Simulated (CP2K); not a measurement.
# Norbornadiene: bond lengths and angles

Norbornadiene (C₇H₈), its geometry optimised with PBE in CP2K. Hydrogen atoms carry no label.

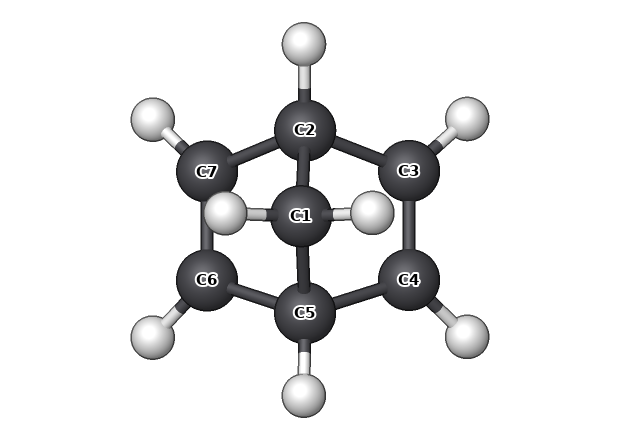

The atoms other than hydrogen don't lie in one plane. Among the bonds without hydrogen the shortest is a C–C bond with 1.340 Å, the longest a C–C bond with 1.561 Å. As a rule a carbon–carbon single bond measures about 1.54 Å, a double bond 1.34 Å and a triple bond 1.20 Å, so the lengths tell the bonds apart.

| bond | length (Å) |
| --- | --- |
| C1–C2 | 1.560 |
| C1–C5 | 1.561 |
| C2–C3 | 1.543 |
| C2–C7 | 1.543 |
| C3–C4 | 1.341 |
| C4–C5 | 1.543 |
| C5–C6 | 1.544 |
| C6–C7 | 1.340 |

| angle | degrees |
| --- | --- |
| C2–C1–C5 | 92.2 |
| C1–C2–C3 | 98.4 |
| C1–C2–C7 | 98.4 |
| C3–C2–C7 | 107.3 |
| C2–C3–C4 | 107.1 |
| C3–C4–C5 | 107.1 |
| C1–C5–C4 | 98.3 |
| C1–C5–C6 | 98.3 |
| C4–C5–C6 | 107.3 |
| C5–C6–C7 | 107.1 |
| C2–C7–C6 | 107.1 |

The run (CP2K, relaxation, PBE, C7H8, 15 atoms, basis TZV2P-MOLOPT) took 3.4 min on 4 threads of Intel Xeon Platinum 8259CL at 2.50GHz (Skylake/Cascade Lake), shared host.
